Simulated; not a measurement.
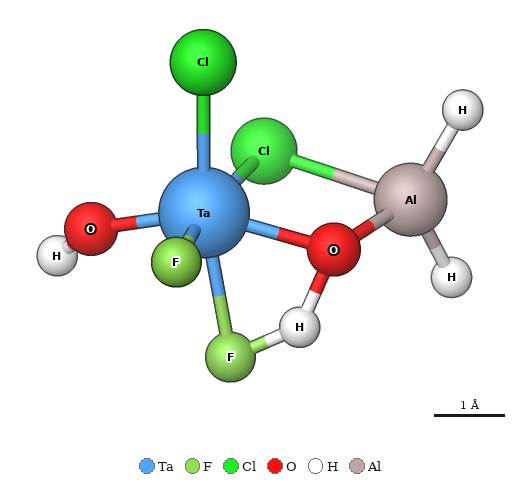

The starting structure (ball-and-stick view, seen at a tilt). Sticks mark near contacts.

# Molecular dynamics of AlTaH4Cl2O2F2 (part 1 of 5)

- system: AlTaH4Cl2O2F2
- method: RHF/def2-SVP

It belongs to a series of runs on one base structure; here: dynamics from the highest image of the converged band.

Input:
```yaml
crystal:
  periodic: [false, false, false]
  atoms:
    - { symbol: Ta, position_ang: [-0.022019, 0.576627, 0.101389] }
    - { symbol: F, position_ang: [1.775686, -0.654593, 0.294819] }
    - { symbol: F, position_ang: [0.19302, 0.836696, 1.921901] }
    - { symbol: Cl, position_ang: [-0.032163, 0.345495, -2.51299] }
    - { symbol: Cl, position_ang: [-1.633408, 2.216012, -0.06083] }
    - { symbol: O, position_ang: [-0.936276, -1.026163, 0.120428] }
    - { symbol: H, position_ang: [-0.969644, -1.93556, -0.138002] }
    - { symbol: O, position_ang: [1.64115, 1.392625, -0.494711] }
    - { symbol: Al, position_ang: [1.894696, 1.784911, -2.269539] }
    - { symbol: H, position_ang: [3.136955, 1.014704, -2.846263] }
    - { symbol: H, position_ang: [1.447979, 3.237289, -2.658538] }
    - { symbol: H, position_ang: [2.132526, 0.319157, -0.086864] }
basis:
  gaussian: { orbitals: def2-SVP }
hamiltonian:
  xc: hf
md:
  timestep: 0.5
  n_steps: 200
  ensemble: nve
  temperature: 100.0
  initial_velocities: maxwell_boltzmann
  seed: 9277
```

Machine: 4 threads of Arm Neoverse V1, 24 GiB of memory available, shared host.

Launched with:
```bash
dft run input.yaml --threads 4 --pin off --max-ram 5120MiB --backend cpu --events-out ev --progress --plain --runs-dir out
```

What the program printed:
```
Engine: dft, aarch64-unknown-linux-gnu
Functional definition: HF
  exchange = exact_x
  correlation = 0
1640 factors; integrals over basis functions are off by at most 3.1e-4 eV
mean field evaluation 1: about -42657.1259 eV, gradient 6.5e1 eV
mean field evaluation 2: about -42657.3190 eV, gradient 6.5e1 eV
mean field evaluation 4: about -42665.5592 eV, gradient 4.5e0 eV
mean field evaluation 8: about -42665.6467 eV, gradient 3.7e-1 eV
mean field -42665.64761049 eV, -1567.9336298709 hartree, gradient 2.0e-5 eV, S^2 0.000000; 0 other end points of the search recorded, 0 dependent functions left out
the calculation of the forces begins
reference -42665.64761049 eV, -1567.9336298709 hartree; 49, 49 occupied and 113, 113 virtual orbitals, 1640 factors
md step     0: t =     0.00 fs  T =   100.0 K  F+E_penalty+E_count = -42665.64761049 eV  E_kin = 0.129260 eV  conserved = -42665.51835049 eV  (39 SCF iters)
these checks for a lower state are left out or cut short: starts, cluster_reference, orbital_swaps, neighbouring_geometries, increment
1640 factors; integrals over basis functions are off by at most 3.1e-4 eV
mean field evaluation 16: about -42665.3029 eV, gradient 2.6e0 eV
mean field -42665.64517353 eV, -1567.9335403143 hartree, gradient 1.5e-5 eV, S^2 0.000000; 0 other end points of the search recorded, 0 dependent functions left out
the calculation of the forces begins
reference -42665.64517353 eV, -1567.9335403143 hartree; 49, 49 occupied and 113, 113 virtual orbitals, 1640 factors
md step     1: t =     0.50 fs  T =    98.2 K  F+E_penalty+E_count = -42665.64517353 eV  E_kin = 0.126905 eV  conserved = -42665.51826854 eV  (41 SCF iters)
[... from here on the SCF iterations and repeated set-up lines of each step are left out, up to the last step ...]
md step     2: t =     1.00 fs  T =    93.8 K  F+E_penalty+E_count = -42665.63934666 eV  E_kin = 0.121241 eV  conserved = -42665.51810577 eV  (41 SCF iters)
md step     3: t =     1.50 fs  T =    88.7 K  F+E_penalty+E_count = -42665.63261193 eV  E_kin = 0.114662 eV  conserved = -42665.51794993 eV  (42 SCF iters)
md step     4: t =     2.00 fs  T =    84.7 K  F+E_penalty+E_count = -42665.62738164 eV  E_kin = 0.109510 eV  conserved = -42665.51787192 eV  (42 SCF iters)
md step     5: t =     2.50 fs  T =    82.8 K  F+E_penalty+E_count = -42665.62487319 eV  E_kin = 0.106972 eV  conserved = -42665.51790123 eV  (41 SCF iters)
md step     6: t =     3.00 fs  T =    82.5 K  F+E_penalty+E_count = -42665.62463754 eV  E_kin = 0.106619 eV  conserved = -42665.51801822 eV  (41 SCF iters)
md step     7: t =     3.50 fs  T =    82.6 K  F+E_penalty+E_count = -42665.62487666 eV  E_kin = 0.106717 eV  conserved = -42665.51815922 eV  (41 SCF iters)
md step     8: t =     4.00 fs  T =    81.4 K  F+E_penalty+E_count = -42665.62345377 eV  E_kin = 0.105215 eV  conserved = -42665.51823883 eV  (41 SCF iters)
md step     9: t =     4.50 fs  T =    78.2 K  F+E_penalty+E_count = -42665.61921983 eV  E_kin = 0.101027 eV  conserved = -42665.51819297 eV  (41 SCF iters)
md step    10: t =     5.00 fs  T =    73.4 K  F+E_penalty+E_count = -42665.61296529 eV  E_kin = 0.094934 eV  conserved = -42665.51803086 eV  (41 SCF iters)
md step    11: t =     5.50 fs  T =    69.1 K  F+E_penalty+E_count = -42665.60723048 eV  E_kin = 0.089381 eV  conserved = -42665.51784969 eV  (41 SCF iters)
md step    12: t =     6.00 fs  T =    67.3 K  F+E_penalty+E_count = -42665.60479325 eV  E_kin = 0.087015 eV  conserved = -42665.51777816 eV  (41 SCF iters)
md step    13: t =     6.50 fs  T =    68.8 K  F+E_penalty+E_count = -42665.60674242 eV  E_kin = 0.088871 eV  conserved = -42665.51787131 eV  (42 SCF iters)
md step    14: t =     7.00 fs  T =    72.4 K  F+E_penalty+E_count = -42665.61166652 eV  E_kin = 0.093606 eV  conserved = -42665.51806072 eV  (41 SCF iters)
md step    15: t =     7.50 fs  T =    76.2 K  F+E_penalty+E_count = -42665.61667118 eV  E_kin = 0.098458 eV  conserved = -42665.51821353 eV  (41 SCF iters)
md step    16: t =     8.00 fs  T =    78.2 K  F+E_penalty+E_count = -42665.61937337 eV  E_kin = 0.101136 eV  conserved = -42665.51823739 eV  (41 SCF iters)
md step    17: t =     8.50 fs  T =    78.3 K  F+E_penalty+E_count = -42665.61933820 eV  E_kin = 0.101206 eV  conserved = -42665.51813215 eV  (41 SCF iters)
md step    18: t =     9.00 fs  T =    77.5 K  F+E_penalty+E_count = -42665.61813667 eV  E_kin = 0.100168 eV  conserved = -42665.51796826 eV  (40 SCF iters)
md step    19: t =     9.50 fs  T =    77.7 K  F+E_penalty+E_count = -42665.61829243 eV  E_kin = 0.100458 eV  conserved = -42665.51783479 eV  (41 SCF iters)
md step    20: t =    10.00 fs  T =    80.5 K  F+E_penalty+E_count = -42665.62189919 eV  E_kin = 0.104103 eV  conserved = -42665.51779596 eV  (41 SCF iters)
md step    21: t =    10.50 fs  T =    86.4 K  F+E_penalty+E_count = -42665.62959319 eV  E_kin = 0.111721 eV  conserved = -42665.51787189 eV  (41 SCF iters)
md step    22: t =    11.00 fs  T =    94.5 K  F+E_penalty+E_count = -42665.64023998 eV  E_kin = 0.122209 eV  conserved = -42665.51803095 eV  (41 SCF iters)
md step    23: t =    11.50 fs  T =   103.1 K  F+E_penalty+E_count = -42665.65144286 eV  E_kin = 0.133245 eV  conserved = -42665.51819824 eV  (41 SCF iters)
md step    24: t =    12.00 fs  T =   110.2 K  F+E_penalty+E_count = -42665.66073092 eV  E_kin = 0.142450 eV  conserved = -42665.51828104 eV  (41 SCF iters)
md step    25: t =    12.50 fs  T =   115.1 K  F+E_penalty+E_count = -42665.66698147 eV  E_kin = 0.148763 eV  conserved = -42665.51821897 eV  (41 SCF iters)
md step    26: t =    13.00 fs  T =   118.6 K  F+E_penalty+E_count = -42665.67129517 eV  E_kin = 0.153259 eV  conserved = -42665.51803645 eV  (41 SCF iters)
md step    27: t =    13.50 fs  T =   122.8 K  F+E_penalty+E_count = -42665.67655719 eV  E_kin = 0.158708 eV  conserved = -42665.51784943 eV  (41 SCF iters)
md step    28: t =    14.00 fs  T =   129.9 K  F+E_penalty+E_count = -42665.68565115 eV  E_kin = 0.167859 eV  conserved = -42665.51779167 eV  (41 SCF iters)
md step    29: t =    14.50 fs  T =   140.5 K  F+E_penalty+E_count = -42665.69945572 eV  E_kin = 0.181547 eV  conserved = -42665.51790824 eV  (41 SCF iters)
md step    30: t =    15.00 fs  T =   153.2 K  F+E_penalty+E_count = -42665.71617926 eV  E_kin = 0.198060 eV  conserved = -42665.51811973 eV  (41 SCF iters)
md step    31: t =    15.50 fs  T =   165.8 K  F+E_penalty+E_count = -42665.73255110 eV  E_kin = 0.214258 eV  conserved = -42665.51829286 eV  (40 SCF iters)
md step    32: t =    16.00 fs  T =   176.0 K  F+E_penalty+E_count = -42665.74585706 eV  E_kin = 0.227520 eV  conserved = -42665.51833663 eV  (41 SCF iters)
md step    33: t =    16.50 fs  T =   183.4 K  F+E_penalty+E_count = -42665.75536122 eV  E_kin = 0.237114 eV  conserved = -42665.51824762 eV  (41 SCF iters)
md step    34: t =    17.00 fs  T =   189.0 K  F+E_penalty+E_count = -42665.76241151 eV  E_kin = 0.244323 eV  conserved = -42665.51808813 eV  (41 SCF iters)
md step    35: t =    17.50 fs  T =   194.6 K  F+E_penalty+E_count = -42665.76949639 eV  E_kin = 0.251555 eV  conserved = -42665.51794134 eV  (41 SCF iters)
md step    36: t =    18.00 fs  T =   202.0 K  F+E_penalty+E_count = -42665.77892617 eV  E_kin = 0.261050 eV  conserved = -42665.51787617 eV  (41 SCF iters)
md step    37: t =    18.50 fs  T =   211.8 K  F+E_penalty+E_count = -42665.79174003 eV  E_kin = 0.273818 eV  conserved = -42665.51792198 eV  (41 SCF iters)
md step    38: t =    19.00 fs  T =   223.7 K  F+E_penalty+E_count = -42665.80724230 eV  E_kin = 0.289185 eV  conserved = -42665.51805769 eV  (42 SCF iters)
md step    39: t =    19.50 fs  T =   236.1 K  F+E_penalty+E_count = -42665.82335071 eV  E_kin = 0.305136 eV  conserved = -42665.51821460 eV  (41 SCF iters)
md step    40: t =    20.00 fs  T =   247.1 K  F+E_penalty+E_count = -42665.83768251 eV  E_kin = 0.319379 eV  conserved = -42665.51830336 eV  (41 SCF iters)
md step    41: t =    20.50 fs  T =   255.8 K  F+E_penalty+E_count = -42665.84892718 eV  E_kin = 0.330661 eV  conserved = -42665.51826628 eV  (41 SCF iters)
md step    42: t =    21.00 fs  T =   262.7 K  F+E_penalty+E_count = -42665.85770209 eV  E_kin = 0.339577 eV  conserved = -42665.51812516 eV  (41 SCF iters)
md step    43: t =    21.50 fs  T =   269.4 K  F+E_penalty+E_count = -42665.86617851 eV  E_kin = 0.348198 eV  conserved = -42665.51798070 eV  (41 SCF iters)
md step    44: t =    22.00 fs  T =   277.4 K  F+E_penalty+E_count = -42665.87655352 eV  E_kin = 0.358615 eV  conserved = -42665.51793835 eV  (41 SCF iters)
md step    45: t =    22.50 fs  T =   287.4 K  F+E_penalty+E_count = -42665.88946890 eV  E_kin = 0.371445 eV  conserved = -42665.51802396 eV  (41 SCF iters)
md step    46: t =    23.00 fs  T =   298.2 K  F+E_penalty+E_count = -42665.90360427 eV  E_kin = 0.385430 eV  conserved = -42665.51817448 eV  (41 SCF iters)
md step    47: t =    23.50 fs  T =   308.2 K  F+E_penalty+E_count = -42665.91662215 eV  E_kin = 0.398326 eV  conserved = -42665.51829586 eV  (41 SCF iters)
md step    48: t =    24.00 fs  T =   315.9 K  F+E_penalty+E_count = -42665.92660584 eV  E_kin = 0.408279 eV  conserved = -42665.51832719 eV  (42 SCF iters)
md step    49: t =    24.50 fs  T =   320.9 K  F+E_penalty+E_count = -42665.93303817 eV  E_kin = 0.414778 eV  conserved = -42665.51826034 eV  (42 SCF iters)
md step    50: t =    25.00 fs  T =   324.0 K  F+E_penalty+E_count = -42665.93695110 eV  E_kin = 0.418818 eV  conserved = -42665.51813297 eV  (42 SCF iters)
md step    51: t =    25.50 fs  T =   326.7 K  F+E_penalty+E_count = -42665.94033670 eV  E_kin = 0.422327 eV  conserved = -42665.51800926 eV  (42 SCF iters)
md step    52: t =    26.00 fs  T =   330.5 K  F+E_penalty+E_count = -42665.94513567 eV  E_kin = 0.427184 eV  conserved = -42665.51795186 eV  (42 SCF iters)
md step    53: t =    26.50 fs  T =   336.0 K  F+E_penalty+E_count = -42665.95224946 eV  E_kin = 0.434256 eV  conserved = -42665.51799375 eV  (42 SCF iters)
md step    54: t =    27.00 fs  T =   342.7 K  F+E_penalty+E_count = -42665.96104170 eV  E_kin = 0.442926 eV  conserved = -42665.51811524 eV  (42 SCF iters)
md step    55: t =    27.50 fs  T =   349.2 K  F+E_penalty+E_count = -42665.96965715 eV  E_kin = 0.451410 eV  conserved = -42665.51824689 eV  (42 SCF iters)
md step    56: t =    28.00 fs  T =   354.2 K  F+E_penalty+E_count = -42665.97610915 eV  E_kin = 0.457807 eV  conserved = -42665.51830183 eV  (42 SCF iters)
md step    57: t =    28.50 fs  T =   356.9 K  F+E_penalty+E_count = -42665.97959936 eV  E_kin = 0.461365 eV  conserved = -42665.51823429 eV  (42 SCF iters)
md step    58: t =    29.00 fs  T =   358.3 K  F+E_penalty+E_count = -42665.98118179 eV  E_kin = 0.463097 eV  conserved = -42665.51808430 eV  (42 SCF iters)
md step    59: t =    29.50 fs  T =   359.9 K  F+E_penalty+E_count = -42665.98313653 eV  E_kin = 0.465179 eV  conserved = -42665.51795759 eV  (42 SCF iters)
md step    60: t =    30.00 fs  T =   363.2 K  F+E_penalty+E_count = -42665.98737909 eV  E_kin = 0.469436 eV  conserved = -42665.51794349 eV  (42 SCF iters)
md step    61: t =    30.50 fs  T =   368.3 K  F+E_penalty+E_count = -42665.99411917 eV  E_kin = 0.476074 eV  conserved = -42665.51804546 eV  (42 SCF iters)
md step    62: t =    31.00 fs  T =   374.1 K  F+E_penalty+E_count = -42666.00178263 eV  E_kin = 0.483591 eV  conserved = -42665.51819126 eV  (42 SCF iters)
md step    63: t =    31.50 fs  T =   378.9 K  F+E_penalty+E_count = -42666.00808894 eV  E_kin = 0.489794 eV  conserved = -42665.51829490 eV  (41 SCF iters)
md step    64: t =    32.00 fs  T =   381.5 K  F+E_penalty+E_count = -42666.01139512 eV  E_kin = 0.493092 eV  conserved = -42665.51830353 eV  (41 SCF iters)
md step    65: t =    32.50 fs  T =   381.7 K  F+E_penalty+E_count = -42666.01154056 eV  E_kin = 0.493325 eV  conserved = -42665.51821559 eV  (42 SCF iters)
md step    66: t =    33.00 fs  T =   380.5 K  F+E_penalty+E_count = -42666.00988139 eV  E_kin = 0.491805 eV  conserved = -42665.51807680 eV  (42 SCF iters)
md step    67: t =    33.50 fs  T =   379.6 K  F+E_penalty+E_count = -42666.00857297 eV  E_kin = 0.490614 eV  conserved = -42665.51795927 eV  (42 SCF iters)
md step    68: t =    34.00 fs  T =   380.3 K  F+E_penalty+E_count = -42666.00944010 eV  E_kin = 0.491513 eV  conserved = -42665.51792724 eV  (42 SCF iters)
md step    69: t =    34.50 fs  T =   382.9 K  F+E_penalty+E_count = -42666.01297734 eV  E_kin = 0.494974 eV  conserved = -42665.51800303 eV  (42 SCF iters)
md step    70: t =    35.00 fs  T =   386.7 K  F+E_penalty+E_count = -42666.01801833 eV  E_kin = 0.499870 eV  conserved = -42665.51814843 eV  (42 SCF iters)
md step    71: t =    35.50 fs  T =   390.0 K  F+E_penalty+E_count = -42666.02234916 eV  E_kin = 0.504073 eV  conserved = -42665.51827594 eV  (42 SCF iters)
md step    72: t =    36.00 fs  T =   391.3 K  F+E_penalty+E_count = -42666.02405822 eV  E_kin = 0.505761 eV  conserved = -42665.51829712 eV  (42 SCF iters)
md step    73: t =    36.50 fs  T =   390.4 K  F+E_penalty+E_count = -42666.02286936 eV  E_kin = 0.504683 eV  conserved = -42665.51818666 eV  (42 SCF iters)
md step    74: t =    37.00 fs  T =   388.7 K  F+E_penalty+E_count = -42666.02048883 eV  E_kin = 0.502473 eV  conserved = -42665.51801538 eV  (42 SCF iters)
md step    75: t =    37.50 fs  T =   388.1 K  F+E_penalty+E_count = -42666.01951912 eV  E_kin = 0.501614 eV  conserved = -42665.51790473 eV  (42 SCF iters)
md step    76: t =    38.00 fs  T =   389.7 K  F+E_penalty+E_count = -42666.02163131 eV  E_kin = 0.503699 eV  conserved = -42665.51793238 eV  (42 SCF iters)
md step    77: t =    38.50 fs  T =   393.2 K  F+E_penalty+E_count = -42666.02638985 eV  E_kin = 0.508314 eV  conserved = -42665.51807624 eV  (42 SCF iters)
md step    78: t =    39.00 fs  T =   397.1 K  F+E_penalty+E_count = -42666.03156658 eV  E_kin = 0.513324 eV  conserved = -42665.51824217 eV  (42 SCF iters)
md step    79: t =    39.50 fs  T =   399.4 K  F+E_penalty+E_count = -42666.03456467 eV  E_kin = 0.516230 eV  conserved = -42665.51833432 eV  (42 SCF iters)
md step    80: t =    40.00 fs  T =   398.9 K  F+E_penalty+E_count = -42666.03391786 eV  E_kin = 0.515612 eV  conserved = -42665.51830579 eV  (42 SCF iters)
md step    81: t =    40.50 fs  T =   396.0 K  F+E_penalty+E_count = -42666.03003798 eV  E_kin = 0.511861 eV  conserved = -42665.51817663 eV  (42 SCF iters)
md step    82: t =    41.00 fs  T =   392.2 K  F+E_penalty+E_count = -42666.02491451 eV  E_kin = 0.506896 eV  conserved = -42665.51801875 eV  (42 SCF iters)
md step    83: t =    41.50 fs  T =   389.2 K  F+E_penalty+E_count = -42666.02099568 eV  E_kin = 0.503077 eV  conserved = -42665.51791857 eV  (42 SCF iters)
md step    84: t =    42.00 fs  T =   388.3 K  F+E_penalty+E_count = -42666.01984088 eV  E_kin = 0.501908 eV  conserved = -42665.51793326 eV  (42 SCF iters)
md step    85: t =    42.50 fs  T =   389.3 K  F+E_penalty+E_count = -42666.02123333 eV  E_kin = 0.503174 eV  conserved = -42665.51805954 eV  (42 SCF iters)
md step    86: t =    43.00 fs  T =   390.7 K  F+E_penalty+E_count = -42666.02324637 eV  E_kin = 0.505019 eV  conserved = -42665.51822718 eV  (42 SCF iters)
md step    87: t =    43.50 fs  T =   390.7 K  F+E_penalty+E_count = -42666.02334083 eV  E_kin = 0.505011 eV  conserved = -42665.51833021 eV  (42 SCF iters)
md step    88: t =    44.00 fs  T =   388.1 K  F+E_penalty+E_count = -42666.01999705 eV  E_kin = 0.501708 eV  conserved = -42665.51828873 eV  (43 SCF iters)
md step    89: t =    44.50 fs  T =   383.6 K  F+E_penalty+E_count = -42666.01390111 eV  E_kin = 0.495786 eV  conserved = -42665.51811534 eV  (43 SCF iters)
md step    90: t =    45.00 fs  T =   378.9 K  F+E_penalty+E_count = -42666.00771741 eV  E_kin = 0.489795 eV  conserved = -42665.51792254 eV  (43 SCF iters)
md step    91: t =    45.50 fs  T =   376.4 K  F+E_penalty+E_count = -42666.00437247 eV  E_kin = 0.486527 eV  conserved = -42665.51784574 eV  (43 SCF iters)
md step    92: t =    46.00 fs  T =   376.8 K  F+E_penalty+E_count = -42666.00501877 eV  E_kin = 0.487081 eV  conserved = -42665.51793799 eV  (45 SCF iters)
md step    93: t =    46.50 fs  T =   379.2 K  F+E_penalty+E_count = -42666.00822882 eV  E_kin = 0.490095 eV  conserved = -42665.51813432 eV  (45 SCF iters)
md step    94: t =    47.00 fs  T =   381.1 K  F+E_penalty+E_count = -42666.01096638 eV  E_kin = 0.492659 eV  conserved = -42665.51830762 eV  (45 SCF iters)
md step    95: t =    47.50 fs  T =   380.8 K  F+E_penalty+E_count = -42666.01052167 eV  E_kin = 0.492165 eV  conserved = -42665.51835680 eV  (45 SCF iters)
md step    96: t =    48.00 fs  T =   377.4 K  F+E_penalty+E_count = -42666.00608416 eV  E_kin = 0.487822 eV  conserved = -42665.51826228 eV  (45 SCF iters)
md step    97: t =    48.50 fs  T =   372.1 K  F+E_penalty+E_count = -42665.99908396 eV  E_kin = 0.481000 eV  conserved = -42665.51808366 eV  (45 SCF iters)
md step    98: t =    49.00 fs  T =   367.0 K  F+E_penalty+E_count = -42665.99227448 eV  E_kin = 0.474352 eV  conserved = -42665.51792249 eV  (45 SCF iters)
md step    99: t =    49.50 fs  T =   363.8 K  F+E_penalty+E_count = -42665.98815796 eV  E_kin = 0.470291 eV  conserved = -42665.51786720 eV  (45 SCF iters)
md step   100: t =    50.00 fs  T =   363.3 K  F+E_penalty+E_count = -42665.98760003 eV  E_kin = 0.469650 eV  conserved = -42665.51795032 eV  (43 SCF iters)
md step   101: t =    50.50 fs  T =   364.5 K  F+E_penalty+E_count = -42665.98931868 eV  E_kin = 0.471188 eV  conserved = -42665.51813071 eV  (46 SCF iters)
md step   102: t =    51.00 fs  T =   365.3 K  F+E_penalty+E_count = -42665.99054601 eV  E_kin = 0.472242 eV  conserved = -42665.51830450 eV  (45 SCF iters)
md step   103: t =    51.50 fs  T =   363.8 K  F+E_penalty+E_count = -42665.98864911 eV  E_kin = 0.470293 eV  conserved = -42665.51835584 eV  (45 SCF iters)
md step   104: t =    52.00 fs  T =   359.5 K  F+E_penalty+E_count = -42665.98290058 eV  E_kin = 0.464669 eV  conserved = -42665.51823207 eV  (45 SCF iters)
md step   105: t =    52.50 fs  T =   353.7 K  F+E_penalty+E_count = -42665.97523464 eV  E_kin = 0.457235 eV  conserved = -42665.51799964 eV  (45 SCF iters)
md step   106: t =    53.00 fs  T =   349.2 K  F+E_penalty+E_count = -42665.96919864 eV  E_kin = 0.451383 eV  conserved = -42665.51781542 eV  (45 SCF iters)
md step   107: t =    53.50 fs  T =   348.0 K  F+E_penalty+E_count = -42665.96758075 eV  E_kin = 0.449769 eV  conserved = -42665.51781166 eV  (45 SCF iters)
md step   108: t =    54.00 fs  T =   350.0 K  F+E_penalty+E_count = -42665.97042485 eV  E_kin = 0.452434 eV  conserved = -42665.51799078 eV  (45 SCF iters)
md step   109: t =    54.50 fs  T =   353.4 K  F+E_penalty+E_count = -42665.97498410 eV  E_kin = 0.456756 eV  conserved = -42665.51822817 eV  (45 SCF iters)
md step   110: t =    55.00 fs  T =   355.3 K  F+E_penalty+E_count = -42665.97759684 eV  E_kin = 0.459225 eV  conserved = -42665.51837139 eV  (45 SCF iters)
md step   111: t =    55.50 fs  T =   354.1 K  F+E_penalty+E_count = -42665.97601951 eV  E_kin = 0.457677 eV  conserved = -42665.51834238 eV  (45 SCF iters)
md step   112: t =    56.00 fs  T =   350.1 K  F+E_penalty+E_count = -42665.97065268 eV  E_kin = 0.452480 eV  conserved = -42665.51817294 eV  (45 SCF iters)
```

The run behind this (12 atoms in its input) took 9.3 min of wall time on 4 threads of Arm Neoverse V1. The machine was shared, so the time is rough. The program was a development build.
